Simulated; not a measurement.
# TaSi₂N₄ bilayer from above and from the side

TaSi₂N₄ bilayer; a = 2.951 Å in the plane. The picture shows the structure after relaxing cell and atoms with PBE with D3(BJ) dispersion.

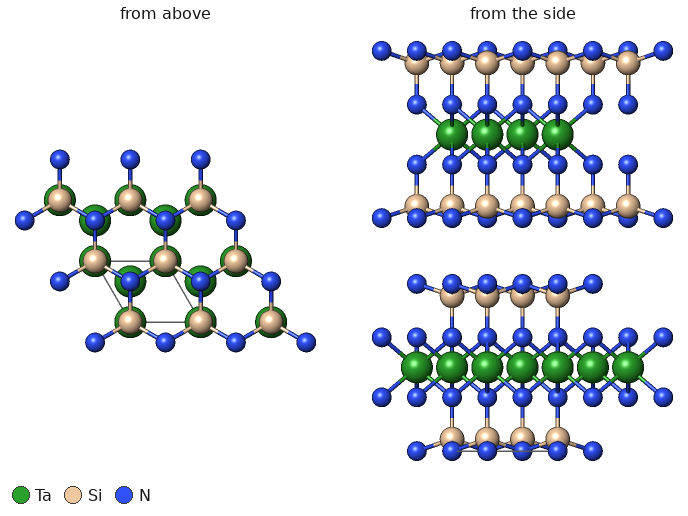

Two layers lie on one another. The gap between them, from the highest nuclei of one to the lowest of the next, measures 2.76 Å, and no bonds cross it. The closest atoms on its two sides are 3.24 Å apart. Each Ta has six N neighbours, 2.12 Å away, at the corners of a trigonal prism. Around each Si lie four N, at the corners of a tetrahedron, 1.75–1.78 Å away. Seen from above, the lower neighbours of Ta hide right under the upper ones, as in any trigonal prism that stands upright.

Run time: 2.2 min on 4 threads of AMD EPYC 9R45 (Zen 5), shared host (cell relaxation, PBE-D3(BJ), spin-polarised, TaSi2N4, 14 atoms, k-mesh 12×12×1, cutoff 420 eV).
